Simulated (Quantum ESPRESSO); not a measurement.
# Run report: NiMoIrPdW, fields calculation (part 1 of 4)

NiMoIrPdW (P3m1, 5 atoms in the cell), computed with Kohn-Sham DFT of a periodic cell, PBE, SG15 PBE 1.2, spin-polarised (Quantum ESPRESSO 7.5).

The structure was built on a prototype by a generator; it need not be a known phase.

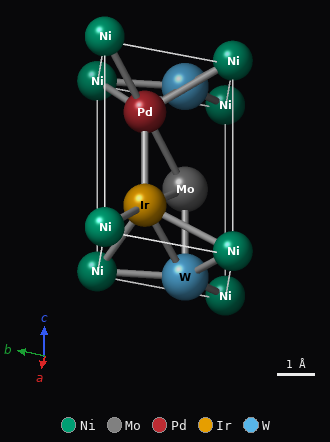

Figure 1. The structure (ball-and-stick view of the cell of the calculation, seen at an oblique angle). An atom can appear more than once, as a periodic image.

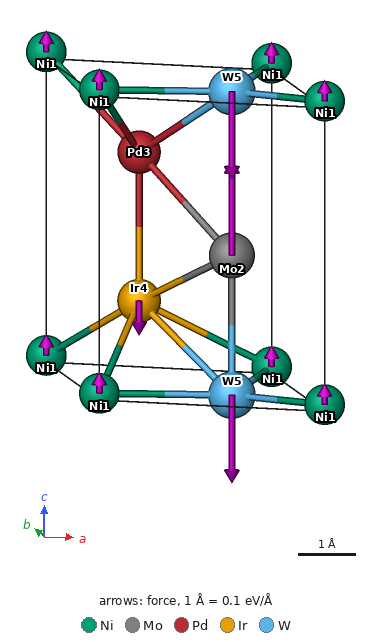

Figure 2. Forces on the atoms as pink arrows (ball-and-stick view of the cell of the calculation, seen slightly off an axis; atoms are numbered from 1 in the order of the input); the smallest are left out. The largest act on Mo2 (0.17 eV/Å); W5 (0.16 eV/Å); Ir4 (0.06 eV/Å). The geometry is not a stationary point of this energy.

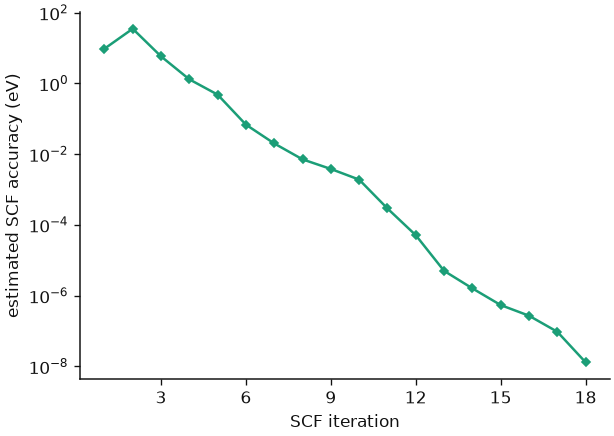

Figure 3. Convergence of the self-consistent field: estimated SCF accuracy against the iteration. The field takes 18 iterations in all.

The input that produced these results follows, with the program's output.

## Input
```
&CONTROL
  calculation = 'scf'
  prefix = 'pwscf'
  outdir = './tmp'
  pseudo_dir = './pseudo'
  tprnfor = .true.
  tstress = .true.
  disk_io = 'low'
/
&SYSTEM
  ibrav = 0
  celldm(1) = 8
  nat = 5
  ntyp = 5
  ecutwfc = 75
  nbnd = 64
  occupations = 'smearing'
  smearing = 'fd'
  degauss = 0.00367493
  nspin = 2
  starting_magnetization(1) = 0.0556
  starting_magnetization(2) = 0.0714
  starting_magnetization(3) = 0
  starting_magnetization(4) = 0.0353
  starting_magnetization(5) = 0
/
&ELECTRONS
  conv_thr = 1d-09
  electron_maxstep = 120
  mixing_beta = 0.3
/
ATOMIC_SPECIES
Ni    58.6934 Ni_ONCV_PBE-1.2.upf
Mo    95.9500 Mo_ONCV_PBE-1.2.upf
Pd   106.4200 Pd_ONCV_PBE-1.2.upf
Ir   192.2170 Ir_ONCV_PBE-1.2.upf
W    183.8400 W_ONCV_PBE-1.2.upf
CELL_PARAMETERS alat
  0.9795159151232   0.0000000000000   0.0000000000000
 -0.4897579575616   0.8482862465562  -0.0000000000000
  0.0000000000000  -0.0000000000000   1.2794130889437
ATOMIC_POSITIONS crystal
Ni     0.0000000000    0.0000000000    0.0222100000
Mo     0.6666700000    0.3333300000    0.4599600000
Pd     0.3333300000    0.6666700000    0.7460100000
Ir     0.3333300000    0.6666700000    0.2564100000
W      0.6666700000    0.3333300000    0.9998500000
K_POINTS automatic
7 7 5 0 0 0
```

## File pp_density.in
```
&INPUTPP
  prefix = 'pwscf'
  outdir = './tmp'
  filplot = 'density.dat'
  plot_num = 0
/
&PLOT
  nfile = 1
  filepp(1) = 'density.dat'
  iflag = 3
  output_format = 6
  fileout = 'density.cube'
/
```

## File pp_potential.in
```
&INPUTPP
  prefix = 'pwscf'
  outdir = './tmp'
  filplot = 'potential.dat'
  plot_num = 11
/
&PLOT
  nfile = 1
  filepp(1) = 'potential.dat'
  iflag = 3
  output_format = 6
  fileout = 'potential.cube'
/
```

## File pp_spin.in
```
&INPUTPP
  prefix = 'pwscf'
  outdir = './tmp'
  filplot = 'spin.dat'
  plot_num = 6
/
&PLOT
  nfile = 1
  filepp(1) = 'spin.dat'
  iflag = 3
  output_format = 6
  fileout = 'spin.cube'
/
```

## File pp_elf.in
```
&INPUTPP
  prefix = 'pwscf'
  outdir = './tmp'
  filplot = 'elf.dat'
  plot_num = 8
/
&PLOT
  nfile = 1
  filepp(1) = 'elf.dat'
  iflag = 3
  output_format = 6
  fileout = 'elf.cube'
/
```

Command:
```bash
OMP_NUM_THREADS=1 mpirun -n 4 pw.x -nk 4 -in pw.in > pw.out
OMP_NUM_THREADS=1 mpirun -n 1 pp.x -in pp_density.in > pp_density.out
OMP_NUM_THREADS=1 mpirun -n 1 pp.x -in pp_potential.in > pp_potential.out
OMP_NUM_THREADS=1 mpirun -n 1 pp.x -in pp_spin.in > pp_spin.out
OMP_NUM_THREADS=1 mpirun -n 1 pp.x -in pp_elf.in > pp_elf.out
```

## Log
```
This program is part of the open-source Quantum ESPRESSO suite
     for quantum simulation of materials; please cite
         "P. Giannozzi et al., J. Phys.:Condens. Matter 21 395502 (2009);
         "P. Giannozzi et al., J. Phys.:Condens. Matter 29 465901 (2017);
         "P. Giannozzi et al., J. Chem. Phys. 152 154105 (2020);
          URL
     in publications or presentations arising from this work. More details at

     Message from routine setup:
     using ibrav=0 with symmetry is DISCOURAGED, use correct ibrav instead

     K-points division:     npool     =       4
     Subspace diagonalization in iterative solution of the eigenvalue problem:
     a serial algorithm will be used

     G-vector sticks info
     --------------------
     sticks:   dense  smooth     PW     G-vecs:    dense   smooth      PW
     Sum        1273    1273    361                47769    47769    7145

     Using Slab Decomposition

     bravais-lattice index     =            0
     lattice parameter (alat)  =       8.0000  a.u.
     unit-cell volume          =     544.2954 (a.u.)^3
     number of atoms/cell      =            5
     number of atomic types    =            5
     number of electrons       =        95.00
     number of Kohn-Sham states=           64
     kinetic-energy cutoff     =      75.0000  Ry
     charge density cutoff     =     300.0000  Ry
     scf convergence threshold =      1.0E-09
     mixing beta               =       0.3000
     number of iterations used =            8  plain     mixing
     Exchange-correlation= PBE
                           (   1   4   3   4   0   0   0)

     celldm(1)=   8.000000  celldm(2)=   0.000000  celldm(3)=   0.000000
     celldm(4)=   0.000000  celldm(5)=   0.000000  celldm(6)=   0.000000

     crystal axes: (cart. coord. in units of alat)
               a(1) = (   0.979516   0.000000   0.000000 )
               a(2) = (  -0.489758   0.848286  -0.000000 )
               a(3) = (   0.000000  -0.000000   1.279413 )

     reciprocal axes: (cart. coord. in units 2 pi/alat)
               b(1) = (  1.020912  0.589424  0.000000 )
               b(2) = ( -0.000000  1.178847  0.000000 )
               b(3) = ( -0.000000  0.000000  0.781608 )

     PseudoPot. # 1 for Ni read from file:
     Ni_ONCV_PBE-1.2.upf
     Pseudo is Norm-conserving, Zval = 18.0
     Generated using ONCVPSP code by D. R. Hamann
     Using radial grid of  602 points,  6 beta functions with:
                l(1) =   0
                l(2) =   0
                l(3) =   1
                l(4) =   1
                l(5) =   2
                l(6) =   2

     PseudoPot. # 2 for Mo read from file:
     Mo_ONCV_PBE-1.2.upf
     Pseudo is Norm-conserving, Zval = 14.0
     Generated using ONCVPSP code by D. R. Hamann
     Using radial grid of  602 points,  6 beta functions with:
                l(1) =   0
                l(2) =   0
                l(3) =   1
                l(4) =   1
                l(5) =   2
                l(6) =   2

     PseudoPot. # 3 for Pd read from file:
     Pd_ONCV_PBE-1.2.upf
     Pseudo is Norm-conserving, Zval = 18.0
     Generated using ONCVPSP code by D. R. Hamann
     Using radial grid of  602 points,  6 beta functions with:
                l(1) =   0
                l(2) =   0
                l(3) =   1
                l(4) =   1
                l(5) =   2
                l(6) =   2

     PseudoPot. # 4 for Ir read from file:
     Ir_ONCV_PBE-1.2.upf
     Pseudo is Norm-conserving, Zval = 17.0
     Generated using ONCVPSP code by D. R. Hamann
     Using radial grid of  602 points,  8 beta functions with:
                l(1) =   0
                l(2) =   0
                l(3) =   1
                l(4) =   1
                l(5) =   2
                l(6) =   2
                l(7) =   3
                l(8) =   3

     PseudoPot. # 5 for W  read from file:
     W_ONCV_PBE-1.2.upf
     Pseudo is Norm-conserving, Zval = 28.0
     Generated using ONCVPSP code by D. R. Hamann
     Using radial grid of  602 points,  8 beta functions with:
                l(1) =   0
                l(2) =   0
                l(3) =   1
                l(4) =   1
                l(5) =   2
                l(6) =   2
                l(7) =   3
                l(8) =   3

     atomic species   valence    mass     pseudopotential
     Ni               18.00    58.69340     Ni( 1.00)
     Mo               14.00    95.95000     Mo( 1.00)
     Pd               18.00   106.42000     Pd( 1.00)
     Ir               17.00   192.21700     Ir( 1.00)
     W                28.00   183.84000     W ( 1.00)

     Starting magnetic structure
     atomic species   magnetization
     Ni              0.056
     Mo              0.071
     Pd              0.000
     Ir              0.035
     W               0.000

      6 Sym. Ops. (no inversion) found

   Cartesian axes

     site n.     atom                  positions (alat units)
         1        Ni     tau(   1) = (   0.0000000   0.0000000   0.0284158  )
         2        Mo     tau(   2) = (   0.4897629   0.2827593   0.5884788  )
         3        Pd     tau(   3) = (  -0.0000049   0.5655270   0.9544550  )
         4        Ir     tau(   4) = (  -0.0000049   0.5655270   0.3280543  )
         5        W      tau(   5) = (   0.4897629   0.2827593   1.2792212  )

     number of k points=    32  Fermi-Dirac smearing, width (Ry)=  0.0037
                       cart. coord. in units 2pi/alat
        k(    1) = (   0.0000000   0.0000000   0.0000000), wk =   0.0040816
        k(    2) = (   0.0000000   0.0000000   0.1563217), wk =   0.0081633
        k(    3) = (   0.0000000   0.0000000   0.3126434), wk =   0.0081633
        k(    4) = (   0.0000000   0.1684068   0.0000000), wk =   0.0244898
        k(    5) = (   0.0000000   0.1684068   0.1563217), wk =   0.0244898
        k(    6) = (   0.0000000   0.1684068   0.3126434), wk =   0.0244898
        k(    7) = (   0.0000000   0.3368135   0.0000000), wk =   0.0244898
        k(    8) = (   0.0000000   0.3368135   0.1563217), wk =   0.0244898
        k(    9) = (   0.0000000   0.3368135   0.3126434), wk =   0.0244898
        k(   10) = (   0.0000000   0.5052203   0.0000000), wk =   0.0244898
        k(   11) = (   0.0000000   0.5052203   0.1563217), wk =   0.0244898
        k(   12) = (   0.0000000   0.5052203   0.3126434), wk =   0.0244898
        k(   13) = (   0.1458446   0.2526101   0.0000000), wk =   0.0244898
        k(   14) = (   0.1458446   0.2526101   0.1563217), wk =   0.0489796
        k(   15) = (   0.1458446   0.2526101   0.3126434), wk =   0.0489796
        k(   16) = (   0.1458446   0.4210169   0.0000000), wk =   0.0489796
        k(   17) = (   0.1458446   0.4210169   0.1563217), wk =   0.0489796
        k(   18) = (   0.1458446   0.4210169   0.3126434), wk =   0.0489796
        k(   19) = (   0.1458446   0.5894237   0.0000000), wk =   0.0244898
        k(   20) = (   0.1458446   0.5894237   0.1563217), wk =   0.0489796
        k(   21) = (   0.1458446   0.5894237   0.3126434), wk =   0.0489796
        k(   22) = (   0.2916893   0.5052203   0.0000000), wk =   0.0244898
        k(   23) = (   0.2916893   0.5052203   0.1563217), wk =   0.0489796
        k(   24) = (   0.2916893   0.5052203   0.3126434), wk =   0.0489796
        k(   25) = (   0.0000000  -0.1684068   0.1563217), wk =   0.0244898
        k(   26) = (   0.0000000  -0.1684068   0.3126434), wk =   0.0244898
        k(   27) = (   0.0000000  -0.3368135   0.1563217), wk =   0.0244898
        k(   28) = (   0.0000000  -0.3368135   0.3126434), wk =   0.0244898
        k(   29) = (   0.0000000  -0.5052203   0.1563217), wk =   0.0244898
        k(   30) = (   0.0000000  -0.5052203   0.3126434), wk =   0.0244898
        k(   31) = (  -0.1458446  -0.4210169   0.1563217), wk =   0.0489796
        k(   32) = (  -0.1458446  -0.4210169   0.3126434), wk =   0.0489796

     Dense  grid:    47769 G-vectors     FFT dimensions: (  45,  45,  60)

     Generating pointlists ...
     new r_m :   0.2336 (alat units)  1.8686 (a.u.) for type    1
     new r_m :   0.2428 (alat units)  1.9426 (a.u.) for type    2
     new r_m :   0.2584 (alat units)  2.0671 (a.u.) for type    3
     new r_m :   0.2568 (alat units)  2.0546 (a.u.) for type    4
     new r_m :   0.2336 (alat units)  1.8686 (a.u.) for type    5

     Initial potential from superposition of free atoms

     starting charge      94.7333, renormalised to      95.0000
     Starting wfcs are random

     Self-consistent Calculation

     iteration #  1     ecut=    75.00 Ry     beta= 0.30
     Davidson diagonalization with overlap
     ethr =  1.00E-02,  avg # of iterations = 10.6

     Threshold (ethr) on eigenvalues was too large:
     Diagonalizing with lowered threshold

     Davidson diagonalization with overlap
     ethr =  7.46E-04,  avg # of iterations =  1.5

     total energy              =   -1455.07091822 Ry
     estimated scf accuracy    <       0.70126904 Ry

     total magnetization       =     0.37 Bohr mag/cell
     absolute magnetization    =     0.63 Bohr mag/cell

     iteration #  2     ecut=    75.00 Ry     beta= 0.30
     Davidson diagonalization with overlap
     ethr =  7.38E-04,  avg # of iterations =  2.0

     total energy              =   -1454.95617683 Ry
     estimated scf accuracy    <       2.54036650 Ry

     total magnetization       =     0.65 Bohr mag/cell
     absolute magnetization    =     1.15 Bohr mag/cell

     iteration #  3     ecut=    75.00 Ry     beta= 0.30
     Davidson diagonalization with overlap
     ethr =  7.38E-04,  avg # of iterations =  1.9

     total energy              =   -1455.22351698 Ry
     estimated scf accuracy    <       0.42629308 Ry

     total magnetization       =     0.26 Bohr mag/cell
     absolute magnetization    =     0.51 Bohr mag/cell

     iteration #  4     ecut=    75.00 Ry     beta= 0.30
     Davidson diagonalization with overlap
     ethr =  4.49E-04,  avg # of iterations =  1.0

     total energy              =   -1455.23891274 Ry
     estimated scf accuracy    <       0.09204122 Ry

     total magnetization       =     0.26 Bohr mag/cell
     absolute magnetization    =     0.53 Bohr mag/cell

     iteration #  5     ecut=    75.00 Ry     beta= 0.30
     Davidson diagonalization with overlap
     ethr =  9.69E-05,  avg # of iterations =  1.1

     total energy              =   -1455.24462400 Ry
     estimated scf accuracy    <       0.03507234 Ry

     total magnetization       =     0.21 Bohr mag/cell
     absolute magnetization    =     0.45 Bohr mag/cell

     iteration #  6     ecut=    75.00 Ry     beta= 0.30
     Davidson diagonalization with overlap
     ethr =  3.69E-05,  avg # of iterations =  1.6

     total energy              =   -1455.24925718 Ry
     estimated scf accuracy    <       0.00498765 Ry

     total magnetization       =     0.16 Bohr mag/cell
     absolute magnetization    =     0.38 Bohr mag/cell

     iteration #  7     ecut=    75.00 Ry     beta= 0.30
     Davidson diagonalization with overlap
     ethr =  5.25E-06,  avg # of iterations =  3.0

     total energy              =   -1455.25003247 Ry
     estimated scf accuracy    <       0.00150441 Ry

     total magnetization       =     0.10 Bohr mag/cell
     absolute magnetization    =     0.26 Bohr mag/cell

     iteration #  8     ecut=    75.00 Ry     beta= 0.30
     Davidson diagonalization with overlap
     ethr =  1.58E-06,  avg # of iterations =  2.1

     total energy              =   -1455.25035938 Ry
     estimated scf accuracy    <       0.00052452 Ry

     total magnetization       =     0.05 Bohr mag/cell
     absolute magnetization    =     0.16 Bohr mag/cell

     iteration #  9     ecut=    75.00 Ry     beta= 0.30
     Davidson diagonalization with overlap
     ethr =  5.52E-07,  avg # of iterations =  1.0

     total energy              =   -1455.25046371 Ry
     estimated scf accuracy    <       0.00028086 Ry

     total magnetization       =     0.04 Bohr mag/cell
     absolute magnetization    =     0.14 Bohr mag/cell

     iteration # 10     ecut=    75.00 Ry     beta= 0.30
     Davidson diagonalization with overlap
     ethr =  2.96E-07,  avg # of iterations =  1.5

     total energy              =   -1455.25056004 Ry
     estimated scf accuracy    <       0.00013953 Ry

     total magnetization       =     0.01 Bohr mag/cell
     absolute magnetization    =     0.07 Bohr mag/cell

     iteration # 11     ecut=    75.00 Ry     beta= 0.30
     Davidson diagonalization with overlap
     ethr =  1.47E-07,  avg # of iterations =  1.0

     total energy              =   -1455.25058123 Ry
     estimated scf accuracy    <       0.00002163 Ry

     total magnetization       =     0.00 Bohr mag/cell
     absolute magnetization    =     0.05 Bohr mag/cell

     iteration # 12     ecut=    75.00 Ry     beta= 0.30
     Davidson diagonalization with overlap
     ethr =  2.28E-08,  avg # of iterations =  1.6

     total energy              =   -1455.25059014 Ry
     estimated scf accuracy    <       0.00000378 Ry

     total magnetization       =     0.00 Bohr mag/cell
     absolute magnetization    =     0.02 Bohr mag/cell

     iteration # 13     ecut=    75.00 Ry     beta= 0.30
     Davidson diagonalization with overlap
     ethr =  3.98E-09,  avg # of iterations =  2.0

     total energy              =   -1455.25059241 Ry
     estimated scf accuracy    <       0.00000037 Ry

     total magnetization       =    -0.00 Bohr mag/cell
     absolute magnetization    =     0.01 Bohr mag/cell

     iteration # 14     ecut=    75.00 Ry     beta= 0.30
     Davidson diagonalization with overlap
     ethr =  3.92E-10,  avg # of iterations =  2.0

     total energy              =   -1455.25059272 Ry
     estimated scf accuracy    <       0.00000012 Ry

     total magnetization       =    -0.00 Bohr mag/cell
     absolute magnetization    =     0.01 Bohr mag/cell

     iteration # 15     ecut=    75.00 Ry     beta= 0.30
     Davidson diagonalization with overlap
     ethr =  1.22E-10,  avg # of iterations =  2.0
```

Cost: the Quantum ESPRESSO run behind this (5 atoms in its input) needed 3.3 min of wall time on 4 MPI ranks of Arm Neoverse V2. The host was shared with other jobs, which can slow a run.
